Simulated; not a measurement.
# Molecular dynamics of TaN2H5ClF3 (part 1 of 3)

The run: molecular dynamics of TaN2H5ClF3. Method and program: RKS PBE/def2-SVP.

It belongs to a series of runs on one base structure; here: dynamics from the highest image of the converged band. Figures and captions count atoms from 1; the log counts them from 0 in places.

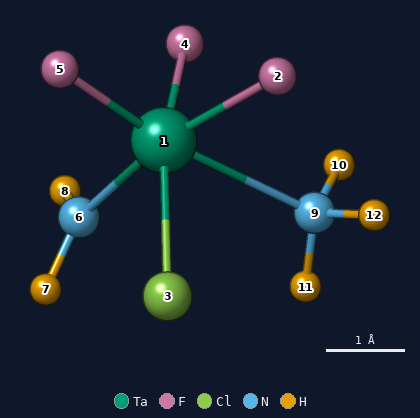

Fig. 1: The structure as given in the input (ball-and-stick view, seen at a tilt; atoms are numbered from 1 in the order of the input). Sticks mark near contacts. Bond lengths as drawn: Cl–Ta 2.37 Å, F–Ta 1.89 to 1.94 Å, H–N 1.03 Å and N–Ta 2.01 to 2.36 Å.

Summary

```json
{"quantity": "outcome", "value": "finished"}
{"quantity": "mean temperature over the second half", "value": "49 K"}
{"quantity": "trajectory", "value": "200 steps, 100 fs"}
{"quantity": "ensemble", "value": "nve"}
{"quantity": "temperature in the input", "value": "100.0 K"}
{"quantity": "time step", "value": "0.5 fs"}
{"quantity": "potential energy (last step)", "value": "−25267.8235 eV"}
{"quantity": "mean-field energy (last step)", "value": "−25267.8235 eV"}
{"quantity": "largest force (length of the vector) (last step)", "value": "0.591 eV/Å"}
{"quantity": "hardware", "value": "4 threads of Arm Neoverse V2, 24 GiB of memory available, shared host"}
{"quantity": "wall time", "value": "7.2 min (CPU time 28 min)"}
{"quantity": "peak memory", "value": "0.23 GiB"}
```

Remarks

So short a trajectory is not equilibrated.

Input file
```yaml
crystal:
  periodic: [false, false, false]
  atoms:
    - { symbol: Ta, position_ang: [0.050306, -0.183737, 0.136687] }
    - { symbol: F, position_ang: [1.836503, 0.565688, 0.147768] }
    - { symbol: Cl, position_ang: [-0.331806, 0.229517, 2.438449] }
    - { symbol: F, position_ang: [0.461245, -1.093602, -1.489901] }
    - { symbol: F, position_ang: [-0.740404, 1.384951, -0.558003] }
    - { symbol: "N", position_ang: [-1.509388, -1.457458, 0.182122] }
    - { symbol: H, position_ang: [-2.182124, -1.556093, 0.950585] }
    - { symbol: H, position_ang: [-1.725653, -2.139962, -0.553501] }
    - { symbol: "N", position_ang: [1.398987, -1.927391, 0.981549] }
    - { symbol: H, position_ang: [1.760239, -2.481954, 0.19073] }
    - { symbol: H, position_ang: [0.923477, -2.575867, 1.622853] }
    - { symbol: H, position_ang: [2.217019, -1.535094, 1.469463] }
basis:
  gaussian: { orbitals: def2-SVP }
hamiltonian:
  xc: pbe
md:
  timestep: 0.5
  n_steps: 200
  ensemble: nve
  temperature: 100.0
  initial_velocities: maxwell_boltzmann
  seed: 5131
```

Run as:
```bash
dft run input.yaml --threads 4 --pin off --max-ram 5120MiB --backend cpu --events-out ev --progress --plain --runs-dir out
```

Log
```
Engine: dft, aarch64-unknown-linux-gnu
Functional definition: PBE
  parameter kappa = 0.804
  parameter beta = 0.06672455060314922
  exchange = pbe_x(kappa = kappa, mu = beta*pi^2/3)
  correlation = pbe_c(beta = beta)
1577 factors; their error is unknown
mean field evaluation 1: about -25249.6069 eV, gradient 9.9e1 eV
mean field evaluation 2: about -25100.2351 eV, gradient 2.6e2 eV
mean field evaluation 4: about -25266.3100 eV, gradient 2.8e1 eV
mean field evaluation 8: about -25267.9818 eV, gradient 7.4e-1 eV
mean field evaluation 16: about -25267.8893 eV, gradient 2.4e-3 eV
mean field -25267.88934358 eV, -928.5778061859 hartree, gradient 1.4e-5 eV, S^2 0.000000; 0 other end points of the search recorded, 0 dependent functions left out
the calculation of the forces begins
reference -25267.88941219 eV, -928.5778087075 hartree; 38, 38 occupied and 107, 107 virtual orbitals, 1577 factors
md step     0: t =     0.00 fs  T =   100.0 K  F+E_penalty+E_count = -25267.88934358 eV  E_kin = 0.129260 eV  conserved = -25267.76008358 eV  (33 SCF iters)
these checks for a lower state are left out or cut short: starts, cluster_reference, orbital_swaps, neighbouring_geometries, increment
1577 factors; their error is unknown
mean field -25267.88792429 eV, -928.5777540281 hartree, gradient 1.3e-5 eV, S^2 0.000000; 0 other end points of the search recorded, 0 dependent functions left out
the calculation of the forces begins
reference -25267.88799289 eV, -928.5777565492 hartree; 38, 38 occupied and 107, 107 virtual orbitals, 1577 factors
md step     1: t =     0.50 fs  T =    98.9 K  F+E_penalty+E_count = -25267.88792429 eV  E_kin = 0.127869 eV  conserved = -25267.76005518 eV  (33 SCF iters)
[... from here on the SCF iterations and repeated set-up lines of each step are left out, up to the last step ...]
md step     2: t =     1.00 fs  T =    95.8 K  F+E_penalty+E_count = -25267.88379357 eV  E_kin = 0.123823 eV  conserved = -25267.75997063 eV  (33 SCF iters)
md step     3: t =     1.50 fs  T =    91.6 K  F+E_penalty+E_count = -25267.87827611 eV  E_kin = 0.118412 eV  conserved = -25267.75986394 eV  (33 SCF iters)
md step     4: t =     2.00 fs  T =    87.6 K  F+E_penalty+E_count = -25267.87303717 eV  E_kin = 0.113258 eV  conserved = -25267.75977949 eV  (33 SCF iters)
md step     5: t =     2.50 fs  T =    84.8 K  F+E_penalty+E_count = -25267.86939402 eV  E_kin = 0.109642 eV  conserved = -25267.75975199 eV  (33 SCF iters)
md step     6: t =     3.00 fs  T =    83.5 K  F+E_penalty+E_count = -25267.86777844 eV  E_kin = 0.107988 eV  conserved = -25267.75979026 eV  (33 SCF iters)
md step     7: t =     3.50 fs  T =    83.3 K  F+E_penalty+E_count = -25267.86760290 eV  E_kin = 0.107730 eV  conserved = -25267.75987267 eV  (33 SCF iters)
md step     8: t =     4.00 fs  T =    83.3 K  F+E_penalty+E_count = -25267.86759138 eV  E_kin = 0.107633 eV  conserved = -25267.75995866 eV  (33 SCF iters)
md step     9: t =     4.50 fs  T =    82.3 K  F+E_penalty+E_count = -25267.86640260 eV  E_kin = 0.106394 eV  conserved = -25267.76000866 eV  (33 SCF iters)
md step    10: t =     5.00 fs  T =    79.9 K  F+E_penalty+E_count = -25267.86324762 eV  E_kin = 0.103247 eV  conserved = -25267.76000048 eV  (33 SCF iters)
md step    11: t =     5.50 fs  T =    76.1 K  F+E_penalty+E_count = -25267.85824037 eV  E_kin = 0.098303 eV  conserved = -25267.75993711 eV  (33 SCF iters)
md step    12: t =     6.00 fs  T =    71.6 K  F+E_penalty+E_count = -25267.85235605 eV  E_kin = 0.092512 eV  conserved = -25267.75984401 eV  (33 SCF iters)
md step    13: t =     6.50 fs  T =    67.5 K  F+E_penalty+E_count = -25267.84703517 eV  E_kin = 0.087276 eV  conserved = -25267.75975903 eV  (33 SCF iters)
md step    14: t =     7.00 fs  T =    64.9 K  F+E_penalty+E_count = -25267.84359558 eV  E_kin = 0.083879 eV  conserved = -25267.75971689 eV  (33 SCF iters)
md step    15: t =     7.50 fs  T =    64.2 K  F+E_penalty+E_count = -25267.84268888 eV  E_kin = 0.082953 eV  conserved = -25267.75973569 eV  (33 SCF iters)
md step    16: t =     8.00 fs  T =    65.1 K  F+E_penalty+E_count = -25267.84401916 eV  E_kin = 0.084210 eV  conserved = -25267.75980903 eV  (33 SCF iters)
md step    17: t =     8.50 fs  T =    66.9 K  F+E_penalty+E_count = -25267.84644274 eV  E_kin = 0.086534 eV  conserved = -25267.75990881 eV  (33 SCF iters)
md step    18: t =     9.00 fs  T =    68.4 K  F+E_penalty+E_count = -25267.84840766 eV  E_kin = 0.088411 eV  conserved = -25267.75999645 eV  (33 SCF iters)
md step    19: t =     9.50 fs  T =    68.5 K  F+E_penalty+E_count = -25267.84855529 eV  E_kin = 0.088517 eV  conserved = -25267.76003820 eV  (34 SCF iters)
md step    20: t =    10.00 fs  T =    66.7 K  F+E_penalty+E_count = -25267.84624713 eV  E_kin = 0.086229 eV  conserved = -25267.76001802 eV  (33 SCF iters)
md step    21: t =    10.50 fs  T =    63.3 K  F+E_penalty+E_count = -25267.84181309 eV  E_kin = 0.081869 eV  conserved = -25267.75994411 eV  (33 SCF iters)
md step    22: t =    11.00 fs  T =    59.2 K  F+E_penalty+E_count = -25267.83641812 eV  E_kin = 0.076571 eV  conserved = -25267.75984703 eV  (33 SCF iters)
md step    23: t =    11.50 fs  T =    55.6 K  F+E_penalty+E_count = -25267.83158188 eV  E_kin = 0.071814 eV  conserved = -25267.75976821 eV  (33 SCF iters)
md step    24: t =    12.00 fs  T =    53.2 K  F+E_penalty+E_count = -25267.82853407 eV  E_kin = 0.068792 eV  conserved = -25267.75974182 eV  (33 SCF iters)
md step    25: t =    12.50 fs  T =    52.5 K  F+E_penalty+E_count = -25267.82768493 eV  E_kin = 0.067906 eV  conserved = -25267.75977884 eV  (33 SCF iters)
md step    26: t =    13.00 fs  T =    53.1 K  F+E_penalty+E_count = -25267.82845996 eV  E_kin = 0.068599 eV  conserved = -25267.75986077 eV  (33 SCF iters)
md step    27: t =    13.50 fs  T =    53.9 K  F+E_penalty+E_count = -25267.82958430 eV  E_kin = 0.069635 eV  conserved = -25267.75994928 eV  (33 SCF iters)
md step    28: t =    14.00 fs  T =    53.9 K  F+E_penalty+E_count = -25267.82967562 eV  E_kin = 0.069671 eV  conserved = -25267.76000440 eV  (33 SCF iters)
md step    29: t =    14.50 fs  T =    52.5 K  F+E_penalty+E_count = -25267.82786656 eV  E_kin = 0.067865 eV  conserved = -25267.76000191 eV  (33 SCF iters)
md step    30: t =    15.00 fs  T =    49.7 K  F+E_penalty+E_count = -25267.82418644 eV  E_kin = 0.064244 eV  conserved = -25267.75994213 eV  (33 SCF iters)
md step    31: t =    15.50 fs  T =    46.2 K  F+E_penalty+E_count = -25267.81955910 eV  E_kin = 0.059710 eV  conserved = -25267.75984885 eV  (34 SCF iters)
md step    32: t =    16.00 fs  T =    43.1 K  F+E_penalty+E_count = -25267.81543398 eV  E_kin = 0.055675 eV  conserved = -25267.75975921 eV  (34 SCF iters)
md step    33: t =    16.50 fs  T =    41.4 K  F+E_penalty+E_count = -25267.81320674 eV  E_kin = 0.053498 eV  conserved = -25267.75970885 eV  (33 SCF iters)
md step    34: t =    17.00 fs  T =    41.7 K  F+E_penalty+E_count = -25267.81366169 eV  E_kin = 0.053944 eV  conserved = -25267.75971780 eV  (33 SCF iters)
md step    35: t =    17.50 fs  T =    44.0 K  F+E_penalty+E_count = -25267.81665977 eV  E_kin = 0.056878 eV  conserved = -25267.75978227 eV  (33 SCF iters)
md step    36: t =    18.00 fs  T =    47.4 K  F+E_penalty+E_count = -25267.82119611 eV  E_kin = 0.061319 eV  conserved = -25267.75987688 eV  (34 SCF iters)
md step    37: t =    18.50 fs  T =    50.9 K  F+E_penalty+E_count = -25267.82579594 eV  E_kin = 0.065831 eV  conserved = -25267.75996522 eV  (34 SCF iters)
md step    38: t =    19.00 fs  T =    53.4 K  F+E_penalty+E_count = -25267.82908406 eV  E_kin = 0.069070 eV  conserved = -25267.76001404 eV  (32 SCF iters)
md step    39: t =    19.50 fs  T =    54.4 K  F+E_penalty+E_count = -25267.83030576 eV  E_kin = 0.070300 eV  conserved = -25267.76000551 eV  (33 SCF iters)
md step    40: t =    20.00 fs  T =    53.9 K  F+E_penalty+E_count = -25267.82960423 eV  E_kin = 0.069660 eV  conserved = -25267.75994417 eV  (34 SCF iters)
md step    41: t =    20.50 fs  T =    52.7 K  F+E_penalty+E_count = -25267.82794460 eV  E_kin = 0.068088 eV  conserved = -25267.75985656 eV  (32 SCF iters)
md step    42: t =    21.00 fs  T =    51.8 K  F+E_penalty+E_count = -25267.82669480 eV  E_kin = 0.066913 eV  conserved = -25267.75978200 eV  (33 SCF iters)
md step    43: t =    21.50 fs  T =    52.0 K  F+E_penalty+E_count = -25267.82701308 eV  E_kin = 0.067257 eV  conserved = -25267.75975574 eV  (33 SCF iters)
md step    44: t =    22.00 fs  T =    53.8 K  F+E_penalty+E_count = -25267.82930351 eV  E_kin = 0.069512 eV  conserved = -25267.75979177 eV  (32 SCF iters)
md step    45: t =    22.50 fs  T =    56.6 K  F+E_penalty+E_count = -25267.83300403 eV  E_kin = 0.073129 eV  conserved = -25267.75987479 eV  (33 SCF iters)
md step    46: t =    23.00 fs  T =    59.5 K  F+E_penalty+E_count = -25267.83682539 eV  E_kin = 0.076858 eV  conserved = -25267.75996715 eV  (33 SCF iters)
md step    47: t =    23.50 fs  T =    61.4 K  F+E_penalty+E_count = -25267.83933147 eV  E_kin = 0.079304 eV  conserved = -25267.76002753 eV  (32 SCF iters)
md step    48: t =    24.00 fs  T =    61.5 K  F+E_penalty+E_count = -25267.83957975 eV  E_kin = 0.079550 eV  conserved = -25267.76002972 eV  (32 SCF iters)
md step    49: t =    24.50 fs  T =    60.0 K  F+E_penalty+E_count = -25267.83753062 eV  E_kin = 0.077558 eV  conserved = -25267.75997312 eV  (32 SCF iters)
md step    50: t =    25.00 fs  T =    57.4 K  F+E_penalty+E_count = -25267.83406075 eV  E_kin = 0.074179 eV  conserved = -25267.75988145 eV  (32 SCF iters)
md step    51: t =    25.50 fs  T =    54.8 K  F+E_penalty+E_count = -25267.83059629 eV  E_kin = 0.070804 eV  conserved = -25267.75979204 eV  (32 SCF iters)
md step    52: t =    26.00 fs  T =    53.2 K  F+E_penalty+E_count = -25267.82853224 eV  E_kin = 0.068792 eV  conserved = -25267.75974016 eV  (32 SCF iters)
md step    53: t =    26.50 fs  T =    53.3 K  F+E_penalty+E_count = -25267.82868074 eV  E_kin = 0.068936 eV  conserved = -25267.75974506 eV  (32 SCF iters)
md step    54: t =    27.00 fs  T =    55.1 K  F+E_penalty+E_count = -25267.83096953 eV  E_kin = 0.071167 eV  conserved = -25267.75980253 eV  (33 SCF iters)
md step    55: t =    27.50 fs  T =    57.7 K  F+E_penalty+E_count = -25267.83450310 eV  E_kin = 0.074615 eV  conserved = -25267.75988810 eV  (33 SCF iters)
md step    56: t =    28.00 fs  T =    60.3 K  F+E_penalty+E_count = -25267.83794356 eV  E_kin = 0.077976 eV  conserved = -25267.75996762 eV  (33 SCF iters)
md step    57: t =    28.50 fs  T =    61.9 K  F+E_penalty+E_count = -25267.84004544 eV  E_kin = 0.080035 eV  conserved = -25267.76001071 eV  (32 SCF iters)
md step    58: t =    29.00 fs  T =    62.0 K  F+E_penalty+E_count = -25267.84013301 eV  E_kin = 0.080131 eV  conserved = -25267.76000164 eV  (32 SCF iters)
md step    59: t =    29.50 fs  T =    60.7 K  F+E_penalty+E_count = -25267.83834478 eV  E_kin = 0.078399 eV  conserved = -25267.75994557 eV  (32 SCF iters)
md step    60: t =    30.00 fs  T =    58.6 K  F+E_penalty+E_count = -25267.83555219 eV  E_kin = 0.075685 eV  conserved = -25267.75986714 eV  (33 SCF iters)
md step    61: t =    30.50 fs  T =    56.6 K  F+E_penalty+E_count = -25267.83297352 eV  E_kin = 0.073172 eV  conserved = -25267.75980151 eV  (33 SCF iters)
md step    62: t =    31.00 fs  T =    55.6 K  F+E_penalty+E_count = -25267.83162537 eV  E_kin = 0.071846 eV  conserved = -25267.75977969 eV  (33 SCF iters)
md step    63: t =    31.50 fs  T =    55.7 K  F+E_penalty+E_count = -25267.83184450 eV  E_kin = 0.072031 eV  conserved = -25267.75981340 eV  (33 SCF iters)
md step    64: t =    32.00 fs  T =    56.6 K  F+E_penalty+E_count = -25267.83311069 eV  E_kin = 0.073223 eV  conserved = -25267.75988809 eV  (33 SCF iters)
md step    65: t =    32.50 fs  T =    57.5 K  F+E_penalty+E_count = -25267.83427011 eV  E_kin = 0.074300 eV  conserved = -25267.75997003 eV  (33 SCF iters)
md step    66: t =    33.00 fs  T =    57.3 K  F+E_penalty+E_count = -25267.83405602 eV  E_kin = 0.074034 eV  conserved = -25267.76002203 eV  (33 SCF iters)
md step    67: t =    33.50 fs  T =    55.4 K  F+E_penalty+E_count = -25267.83166075 eV  E_kin = 0.071640 eV  conserved = -25267.76002103 eV  (33 SCF iters)
md step    68: t =    34.00 fs  T =    51.9 K  F+E_penalty+E_count = -25267.82709773 eV  E_kin = 0.067131 eV  conserved = -25267.75996669 eV  (33 SCF iters)
md step    69: t =    34.50 fs  T =    47.4 K  F+E_penalty+E_count = -25267.82120933 eV  E_kin = 0.061329 eV  conserved = -25267.75988050 eV  (33 SCF iters)
md step    70: t =    35.00 fs  T =    43.0 K  F+E_penalty+E_count = -25267.81533368 eV  E_kin = 0.055537 eV  conserved = -25267.75979620 eV  (33 SCF iters)
md step    71: t =    35.50 fs  T =    39.5 K  F+E_penalty+E_count = -25267.81078136 eV  E_kin = 0.051036 eV  conserved = -25267.75974560 eV  (33 SCF iters)
md step    72: t =    36.00 fs  T =    37.6 K  F+E_penalty+E_count = -25267.80834163 eV  E_kin = 0.048596 eV  conserved = -25267.75974544 eV  (32 SCF iters)
md step    73: t =    36.50 fs  T =    37.3 K  F+E_penalty+E_count = -25267.80801849 eV  E_kin = 0.048227 eV  conserved = -25267.75979189 eV  (33 SCF iters)
md step    74: t =    37.00 fs  T =    38.1 K  F+E_penalty+E_count = -25267.80908939 eV  E_kin = 0.049226 eV  conserved = -25267.75986309 eV  (33 SCF iters)
md step    75: t =    37.50 fs  T =    39.1 K  F+E_penalty+E_count = -25267.81044289 eV  E_kin = 0.050513 eV  conserved = -25267.75992957 eV  (32 SCF iters)
md step    76: t =    38.00 fs  T =    39.5 K  F+E_penalty+E_count = -25267.81104199 eV  E_kin = 0.051077 eV  conserved = -25267.75996536 eV  (33 SCF iters)
md step    77: t =    38.50 fs  T =    39.0 K  F+E_penalty+E_count = -25267.81033302 eV  E_kin = 0.050376 eV  conserved = -25267.75995699 eV  (33 SCF iters)
md step    78: t =    39.00 fs  T =    37.6 K  F+E_penalty+E_count = -25267.80845721 eV  E_kin = 0.048549 eV  conserved = -25267.75990790 eV  (34 SCF iters)
md step    79: t =    39.50 fs  T =    35.9 K  F+E_penalty+E_count = -25267.80619265 eV  E_kin = 0.046355 eV  conserved = -25267.75983810 eV  (32 SCF iters)
md step    80: t =    40.00 fs  T =    34.7 K  F+E_penalty+E_count = -25267.80463516 eV  E_kin = 0.044857 eV  conserved = -25267.75977815 eV  (32 SCF iters)
md step    81: t =    40.50 fs  T =    34.8 K  F+E_penalty+E_count = -25267.80471922 eV  E_kin = 0.044962 eV  conserved = -25267.75975730 eV  (33 SCF iters)
md step    82: t =    41.00 fs  T =    36.3 K  F+E_penalty+E_count = -25267.80676648 eV  E_kin = 0.046977 eV  conserved = -25267.75978920 eV  (34 SCF iters)
md step    83: t =    41.50 fs  T =    39.0 K  F+E_penalty+E_count = -25267.81027764 eV  E_kin = 0.050414 eV  conserved = -25267.75986375 eV  (33 SCF iters)
md step    84: t =    42.00 fs  T =    41.9 K  F+E_penalty+E_count = -25267.81409325 eV  E_kin = 0.054143 eV  conserved = -25267.75995010 eV  (32 SCF iters)
md step    85: t =    42.50 fs  T =    44.0 K  F+E_penalty+E_count = -25267.81687144 eV  E_kin = 0.056860 eV  conserved = -25267.76001110 eV  (33 SCF iters)
```
